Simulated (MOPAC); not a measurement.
Frequency calculation of C2H3BrF2 (part 1 of 2)

The run: frequency calculation of C2H3BrF2, SMILES FCC(F)Br. Method and program: PM6, closed shell (MOPAC 23.2.5).

The geometry was optimised with PM6.

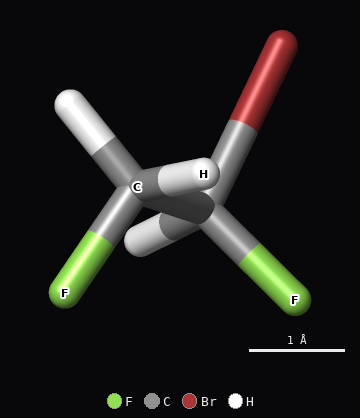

The structure (stick view, seen at a tilt). Bond lengths as drawn: Br–C 1.99 Å, C–C 1.53 Å, C–F 1.36 to 1.37 Å and C–H 1.11 Å.

The input (input.mop):
```
FORCE THERMO(300,900,200) ISOTOPE PM6 THREADS=1 AUX(PRECISION=6)
C2H3BrF2 frequencies

F     -0.186835 +1    -0.903912 +1     1.579678 +1
C      0.367407 +1     0.015195 +1     0.725690 +1
C     -0.404240 +1    -0.021388 +1    -0.592476 +1
F     -0.147427 +1    -1.185756 +1    -1.247875 +1
Br     0.183994 +1     1.528604 +1    -1.697873 +1
H      0.290938 +1     1.004725 +1     1.223817 +1
H      1.438223 +1    -0.252561 +1     0.605692 +1
H     -1.510540 +1     0.059430 +1    -0.484611 +1
```

Run on 1 thread of Intel Xeon @ 2.50GHz (Skylake/Cascade Lake), 176 GiB of memory available, shared host.

Command:
```bash
mopac input.mop
```

The program's output:
```
MOPAC v23.2.5
PM6 CALCULATION RESULTS

 *  PM6        - The PM6 Hamiltonian to be used
 *  FORCE      - FORCE CALCULATION SPECIFIED
 *  THREADS=1  - MULTI-THREADING NOT USED
 *  AUX        - OUTPUT AUXILIARY INFORMATION
 *  ISOTOPE    - SAVE THE FORCE MATRIX FOR USE LATER
 *  THERMO     - THERMODYNAMIC QUANTITIES TO BE CALCULATED
FORCE THERMO(300,900,200) ISOTOPE PM6 THREADS=1 AUX(PRECISION=6)
 C2H3BrF2 frequencies

   ATOM   CHEMICAL          X               Y               Z
  NUMBER   SYMBOL      (ANGSTROMS)     (ANGSTROMS)     (ANGSTROMS)

     1       F         -0.18683500  *  -0.90391200  *   1.57967800  *
     2       C          0.36740700  *   0.01519500  *   0.72569000  *
     3       C         -0.40424000  *  -0.02138800  *  -0.59247600  *
     4       F         -0.14742700  *  -1.18575600  *  -1.24787500  *
     5      Br          0.18399400  *   1.52860400  *  -1.69787300  *
     6       H          0.29093800  *   1.00472500  *   1.22381700  *
     7       H          1.43822300  *  -0.25256100  *   0.60569200  *
     8       H         -1.51054000  *   0.05943000  *  -0.48461100  *

          CARTESIAN COORDINATES

    NO.       ATOM           X           Y           Z

     1         F         -0.1868     -0.9039      1.5797
     2         C          0.3674      0.0152      0.7257
     3         C         -0.4042     -0.0214     -0.5925
     4         F         -0.1474     -1.1858     -1.2479
     5        Br          0.1840      1.5286     -1.6979
     6         H          0.2909      1.0047      1.2238
     7         H          1.4382     -0.2526      0.6057
     8         H         -1.5105      0.0594     -0.4846

           Empirical Formula: C2 H3 F2 Br  =     8 atoms

      MOLECULAR POINT GROUP   :   C1

      RHF CALCULATION, NO. OF DOUBLY OCCUPIED LEVELS = 16

          HEAT OF FORMATION =     -98.760892 KCALS/MOLE

          CARTESIAN COORDINATE DERIVATIVES

   NUMBER  ATOM         X            Y            Z

     1       F      0.044099    -0.138314    -0.199795
     2       C      0.013472     0.074925     0.022514
     3       C      0.073302    -0.065131     0.049480
     4       F      0.013091     0.039327     0.138708
     5      Br      0.108861    -0.024937    -0.195957
     6       H     -0.082371     0.028766     0.108445
     7       H     -0.055977     0.034138     0.071795
     8       H     -0.114477     0.051227     0.004810

 DIPOLE           X         Y         Z       TOTAL
 POINT-CHG.    -0.075    -0.961     1.216     1.551
 HYBRID         0.288     0.142    -0.164     0.361
 SUM            0.213    -0.819     1.051     1.349

          GRADIENT NORM =   0.44246

          MOLECULAR WEIGHT =  144.95

          ROTATIONAL CONSTANTS IN CM(-1)

          A =    0.23348014   B =    0.04975767   C =    0.04258460

           PRINCIPAL MOMENTS OF INERTIA IN UNITS OF 10**(-40)*GRAM-CM**2

          A =      119.8935   B =      562.5816   C =      657.3445

          ORIENTATION OF MOLECULE IN FORCE CALCULATION

    NO.       ATOM         X         Y         Z

     1          F      -2.6150   -1.1895   -0.0314
     2          C      -1.2434   -1.1895   -0.0314
     3          C      -0.7590    0.2595   -0.0314
     4          F      -1.0274    0.8381   -1.2333
     5         Br       1.2056    0.2560    0.3013
     6          H      -0.9214   -1.7346    0.8809
     7          H      -0.9154   -1.7535   -0.9298
     8          H      -1.2191    0.9023    0.7542

    FIRST DERIVATIVES WILL BE USED IN THE CALCULATION OF SECOND DERIVATIVES

          ESTIMATED TIME TO COMPLETE CALCULATION =        0.19 SECONDS

    FOR POINT-GROUP C1   THERE ARE   1 UNIQUE SYMMETRY FUNCTIONS.

 STEP:   1 TIME =     0.00 SECS, INTEGRAL =      0.00 TIME LEFT: 172799.99
 STEP:   2 TIME =     0.01 SECS, INTEGRAL =      0.02 TIME LEFT: 172799.98
 STEP:   3 TIME =     0.01 SECS, INTEGRAL =      0.02 TIME LEFT: 172799.97
 STEP:   4 TIME =     0.01 SECS, INTEGRAL =      0.03 TIME LEFT: 172799.96
 STEP:   5 TIME =     0.01 SECS, INTEGRAL =      0.04 TIME LEFT: 172799.96
 STEP:   6 TIME =     0.01 SECS, INTEGRAL =      0.05 TIME LEFT: 172799.95
 STEP:   7 TIME =     0.01 SECS, INTEGRAL =      0.05 TIME LEFT: 172799.94
 STEP:   8 TIME =     0.01 SECS, INTEGRAL =      0.06 TIME LEFT: 172799.93
 STEP:   9 TIME =     0.01 SECS, INTEGRAL =      0.07 TIME LEFT: 172799.93
 STEP:  10 TIME =     0.01 SECS, INTEGRAL =      0.08 TIME LEFT: 172799.92
 STEP:  11 TIME =     0.01 SECS, INTEGRAL =      0.09 TIME LEFT: 172799.91
 STEP:  12 TIME =     0.01 SECS, INTEGRAL =      0.09 TIME LEFT: 172799.90
 STEP:  13 TIME =     0.01 SECS, INTEGRAL =      0.10 TIME LEFT: 172799.89
 STEP:  14 TIME =     0.01 SECS, INTEGRAL =      0.11 TIME LEFT: 172799.89
 STEP:  15 TIME =     0.01 SECS, INTEGRAL =      0.12 TIME LEFT: 172799.88
 STEP:  16 TIME =     0.01 SECS, INTEGRAL =      0.12 TIME LEFT: 172799.87
 STEP:  17 TIME =     0.01 SECS, INTEGRAL =      0.13 TIME LEFT: 172799.86
 STEP:  18 TIME =     0.01 SECS, INTEGRAL =      0.14 TIME LEFT: 172799.86
 STEP:  19 TIME =     0.00 SECS, INTEGRAL =      0.14 TIME LEFT: 172799.85
 STEP:  20 TIME =     0.01 SECS, INTEGRAL =      0.15 TIME LEFT: 172799.84
 STEP:  21 TIME =     0.01 SECS, INTEGRAL =      0.16 TIME LEFT: 172799.84
 STEP:  22 TIME =     0.01 SECS, INTEGRAL =      0.17 TIME LEFT: 172799.83
 STEP:  23 TIME =     0.00 SECS, INTEGRAL =      0.17 TIME LEFT: 172799.82
 STEP:  24 TIME =     0.01 SECS, INTEGRAL =      0.18 TIME LEFT: 172799.82

(To convert to Hartree/Bohr^2, multiply by (10^(-21) x N x a0^2)/(4.184 x 627.51) =  0.0642)

           FORCE MATRIX IN MILLIDYNES/ANGSTROM

                  F  1       C  2       C  3       F  4      Br  5       H  6
 ------------------------------------------------------------------------------
     F    1   7.033814
     C    2   5.510034  12.331037
     C    3   0.781613   3.307301  11.134696
     F    4   0.024144   0.807211   5.507677   6.982718
    Br    5   0.081881   0.566912   1.603966   0.825695   3.101804
     H    6   0.731180   3.299854   0.588481   0.071885   0.069671   4.125801
     H    7   0.727664   3.310895   0.620589   0.026004   0.025556   0.405610
     H    8   0.025027   0.549877   3.256000   0.740920   0.483509   0.014983

                  H  7       H  8
 ------------------------------
     H    7   4.127579
     H    8   0.047973   4.036098

          HEAT OF FORMATION =     -98.760892 KCALS/MOLE

          ZERO POINT ENERGY      29.291 KCAL/MOL

           NORMAL COORDINATE ANALYSIS (Total motion = 1 Angstrom)

   Root No.       1         2         3         4         5         6         7         8

                 1 A       2 A       3 A       4 A       5 A       6 A       7 A       8 A

                  80.5     209.4     284.8     333.3     443.1     692.8     920.7    1083.4

           1    0.0040    0.0625   -0.1180   -0.1306    0.0003   -0.0294    0.0035    0.0338
           2   -0.0088   -0.0803   -0.1294   -0.1300    0.0201   -0.0404   -0.0006    0.0002
           3    0.1163    0.0177    0.0040    0.0010    0.0118   -0.0008    0.0185   -0.0136
           4    0.0044    0.0562   -0.1110   -0.1176    0.0022   -0.0185    0.0014   -0.0245
           5   -0.0108    0.0755   -0.0174    0.0599   -0.0868    0.0767    0.0444    0.0775
           6   -0.1145    0.0578    0.0508   -0.0182    0.0397   -0.0082   -0.1023    0.0352
           7    0.0015   -0.0217   -0.0241   -0.0375    0.0251    0.2716   -0.0206   -0.0740
           8   -0.0099    0.1032   -0.0327    0.0466   -0.0862   -0.0118    0.0040   -0.0799
           9   -0.0522   -0.0245    0.0668   -0.0722   -0.1015   -0.0333   -0.0130   -0.0716
          10    0.0382    0.0106    0.2486   -0.1150   -0.0131   -0.0183    0.0087    0.0134
          11    0.0268    0.0807    0.0592    0.0300    0.0925   -0.0178   -0.0303   -0.0135
          12   -0.0437   -0.0419    0.0519   -0.0611   -0.0107    0.0269    0.0383    0.0343
          13   -0.0107   -0.0250   -0.0077    0.0830   -0.0006   -0.0300    0.0003   -0.0009
          14   -0.0003   -0.0312    0.0248    0.0047    0.0034    0.0022   -0.0003    0.0012
          15    0.0141   -0.0014   -0.0333    0.0286    0.0055   -0.0001   -0.0003    0.0009
          16    0.1504    0.0720   -0.1269   -0.0740   -0.0651   -0.0441   -0.0665    0.1932
          17   -0.1071    0.1696    0.0081    0.1104    0.0719    0.0700    0.3574    0.0565
          18   -0.2232    0.1131    0.0743   -0.0006    0.1637   -0.0010    0.1442   -0.0486
          19   -0.1441    0.1423   -0.0653   -0.0984    0.0056   -0.0590    0.0921   -0.1489
          20    0.0785    0.0363   -0.0268    0.0407   -0.2641    0.0525   -0.2379    0.0772
          21   -0.2245    0.1123    0.0728   -0.0014    0.1638   -0.0118    0.1373   -0.0424
          22   -0.0281   -0.0195   -0.0520    0.0665    0.0229    0.3656   -0.0529    0.3140
          23   -0.0364    0.1342   -0.0262    0.0931   -0.1350    0.0241   -0.0877    0.0479
          24   -0.0469   -0.0524    0.0418   -0.0568   -0.0450    0.0221    0.0502    0.0616

   Root No.       9        10        11        12        13        14        15        16

                 9 A      10 A      11 A      12 A      13 A      14 A      15 A      16 A

                1102.6    1139.1    1168.8    1191.2    1260.8    1280.4    1311.0    2635.1

           1    0.0095    0.0058   -0.0061    0.1001   -0.0041   -0.0198   -0.0245   -0.0001
           2    0.0029   -0.0001   -0.0007   -0.0098    0.0018    0.0020   -0.0097   -0.0000
           3    0.0115    0.0176   -0.0052    0.0004    0.0007   -0.0023    0.0011    0.0009
           4   -0.0169   -0.0032    0.0105   -0.1140    0.0166    0.0460    0.1132   -0.0010
           5   -0.0629    0.0558    0.0141    0.0076   -0.0549    0.0042    0.0422   -0.0004
           6   -0.0369   -0.0055    0.0117   -0.0073    0.0127   -0.0179   -0.0002    0.0323
           7   -0.0276   -0.0090   -0.0031    0.0145   -0.0055    0.0015   -0.0242    0.0117
           8    0.0312   -0.0668    0.0092   -0.0074    0.0358   -0.0977    0.0002   -0.0171
           9    0.0213   -0.0026    0.0510    0.0389   -0.0488    0.1004   -0.0119   -0.0190
          10    0.0038   -0.0025   -0.0025   -0.0066    0.0063   -0.0118    0.0027    0.0001
          11    0.0042    0.0073    0.0099    0.0092   -0.0124    0.0260   -0.0023    0.0002
          12   -0.0136   -0.0149   -0.0626   -0.0196    0.0198   -0.0445    0.0064   -0.0017
          13   -0.0022    0.0007   -0.0007    0.0015   -0.0000   -0.0001   -0.0003    0.0002
          14    0.0014    0.0002   -0.0003    0.0004   -0.0001    0.0001    0.0000   -0.0001
          15    0.0007    0.0000    0.0006   -0.0001    0.0001   -0.0002   -0.0001   -0.0000
          16   -0.1536   -0.2826    0.0956   -0.2957   -0.1253    0.0788   -0.3669   -0.0774
          17   -0.0438   -0.1172    0.0406    0.0164    0.2141    0.2848   -0.1729    0.1353
          18    0.0278    0.0004    0.0000    0.0797    0.2048    0.1527    0.0337   -0.2008
          19    0.1540    0.3468   -0.0963   -0.3080   -0.0528   -0.0770   -0.3140    0.0903
          20   -0.0515    0.2146   -0.0509   -0.0360    0.3226    0.0988   -0.1439   -0.1545
          21    0.0314    0.0120    0.0177   -0.0606   -0.2433   -0.1169   -0.0346   -0.2242
          22    0.4509   -0.0333    0.1339   -0.0916    0.0083    0.0379    0.0519   -0.1566
          23    0.2308   -0.1179   -0.4204   -0.0020   -0.1007    0.1932    0.0366    0.2282
          24    0.1093    0.0312    0.4639   -0.0285    0.0690   -0.1251    0.0083    0.2829

   Root No.      17        18

                17 A      18 A

                2647.6    2704.7

           1   -0.0002    0.0028
           2   -0.0001   -0.0007
           3   -0.0009   -0.0000
           4   -0.0012    0.0184
           5   -0.0002   -0.0324
           6   -0.0340   -0.0007
           7    0.0113    0.0002
           8   -0.0161   -0.0068
           9   -0.0214   -0.0019
          10    0.0001    0.0000
          11   -0.0002    0.0002
          12   -0.0013   -0.0004
          13    0.0002    0.0000
          14   -0.0000   -0.0000
          15   -0.0000   -0.0000
          16    0.0919   -0.1262
          17   -0.1593    0.2166
          18    0.2402   -0.3668
          19   -0.0766   -0.1345
          20    0.1387    0.2341
          21    0.1919    0.3750
          22   -0.1510   -0.0160
          23    0.2228    0.0289
          24    0.2725    0.0319

           MASS-WEIGHTED COORDINATE ANALYSIS (NORMAL COORDINATES)

   Root No.       1         2         3         4         5         6         7         8

                 1 A       2 A       3 A       4 A       5 A       6 A       7 A       8 A

                  80.5     209.4     284.8     333.3     443.1     692.8     920.7    1083.4

           1    0.0208    0.2904   -0.3383   -0.4059    0.0018   -0.1135    0.0225    0.2021
           2   -0.0453   -0.3730   -0.3710   -0.4039    0.1074   -0.1560   -0.0040    0.0014
           3    0.5967    0.0824    0.0114    0.0031    0.0629   -0.0033    0.1186   -0.0812
           4    0.0181    0.2075   -0.2531   -0.2906    0.0094   -0.0570    0.0071   -0.1163
           5   -0.0440    0.2789   -0.0398    0.1481   -0.3684    0.2357    0.2263    0.3683
           6   -0.4674    0.2135    0.1158   -0.0450    0.1685   -0.0251   -0.5217    0.1671
           7    0.0061   -0.0803   -0.0549   -0.0927    0.1064    0.8348   -0.1050   -0.3518
           8   -0.0405    0.3812   -0.0746    0.1151   -0.3661   -0.0363    0.0204   -0.3797
           9   -0.2129   -0.0906    0.1523   -0.1784   -0.4309   -0.1024   -0.0664   -0.3402
          10    0.1963    0.0495    0.7128   -0.3572   -0.0698   -0.0706    0.0555    0.0802
          11    0.1374    0.3748    0.1698    0.0933    0.4939   -0.0687   -0.1941   -0.0810
          12   -0.2244   -0.1946    0.1489   -0.1900   -0.0572    0.1038    0.2456    0.2050
          13   -0.1123   -0.2384   -0.0451    0.5293   -0.0067   -0.2381    0.0045   -0.0115
          14   -0.0035   -0.2977    0.1458    0.0298    0.0367    0.0176   -0.0043    0.0151
          15    0.1479   -0.0137   -0.1961    0.1825    0.0599   -0.0006   -0.0046    0.0113
          16    0.1778    0.0771   -0.0838   -0.0529   -0.0800   -0.0392   -0.0983    0.2660
          17   -0.1266    0.1815    0.0053    0.0790    0.0884    0.0623    0.5278    0.0778
          18   -0.2639    0.1210    0.0491   -0.0004    0.2012   -0.0009    0.2130   -0.0669
          19   -0.1704    0.1523   -0.0431   -0.0705    0.0069   -0.0525    0.1360   -0.2050
          20    0.0928    0.0389   -0.0177    0.0291   -0.3248    0.0468   -0.3513    0.1062
          21   -0.2654    0.1202    0.0481   -0.0010    0.2014   -0.0105    0.2027   -0.0583
          22   -0.0333   -0.0208   -0.0344    0.0476    0.0282    0.3255   -0.0782    0.4322
          23   -0.0430    0.1436   -0.0173    0.0666   -0.1659    0.0215   -0.1295    0.0660
          24   -0.0555   -0.0561    0.0276   -0.0406   -0.0553    0.0197    0.0742    0.0848

   Root No.       9        10        11        12        13        14        15        16

                 9 A      10 A      11 A      12 A      13 A      14 A      15 A      16 A

                1102.6    1139.1    1168.8    1191.2    1260.8    1280.4    1311.0    2635.1
```

Run time: the MOPAC run behind this (8 atoms in its input) took 0.22 s (wall time) on one thread of Intel Xeon Platinum 8259CL (Skylake/Cascade Lake). The machine was shared, so the time is rough.
